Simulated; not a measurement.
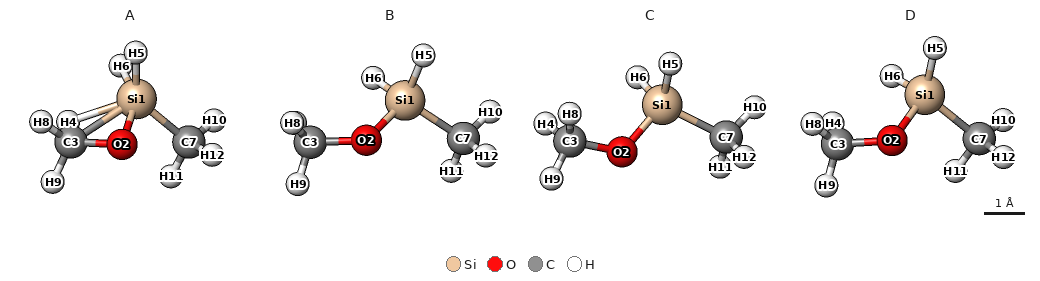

4 geometries from one relaxation of C2H8OSi (started from a transition state, displaced along its imaginary mode), in shuffled order. Style: ball-and-stick. Shown at a tilt.

These are results of RKS PBE0-D4/def2-TZVP, not measurements. Set-up: force threshold 0.005 eV/Å; at most 200 steps.

Order the frames from highest to lowest energy.

Answer. A, D, B, C. They are steps 0, 3, 8, 19, at +61.6 kcal/mol, +10.9 kcal/mol, +1.03 kcal/mol relative to the last. After 18 accepted moves (19 points after the start) the energy has fallen by 61.6 kcal/mol. Largest force component: 4.5 eV/Å at the start, 0.0039 eV/Å at the end. The line search rejected the trial step at point 6 of the run, counted from 0. The atom that moves furthest after the best rigid fit is H4 (1.09 Å). By element the largest moves are H 1.09 Å, O 1.01 Å, C 0.54 Å, Si 0.34 Å. Among the contacts that change: Si1–H4 1.833 → 2.972 Å, Si1–C3 2.054 → 2.678 Å, Si1–H6 1.622 → 1.493 Å, C3–H4 1.043 → 1.097 Å. Among the angles between lasting bonds that change: O2–Si1–H6 150.0° → 109.8°, Si1–O2–C3 84.8° → 122.5°, H5–Si1–C7 135.5° → 111.3°. Among other motions, groups turn about Si1–O2 by about 50°, O2–C3 by about 50°.

The PBE0-D4/def2-TZVP run behind this (12 atoms in its input) took 51 s (wall time) on 4 threads of Arm Neoverse V1. The command was `dft run in.yaml --threads 4 --pin off --events-out ev --progress --plain --max-ram 9574MiB`. The host was shared, so the time is rough. The program was a development build.
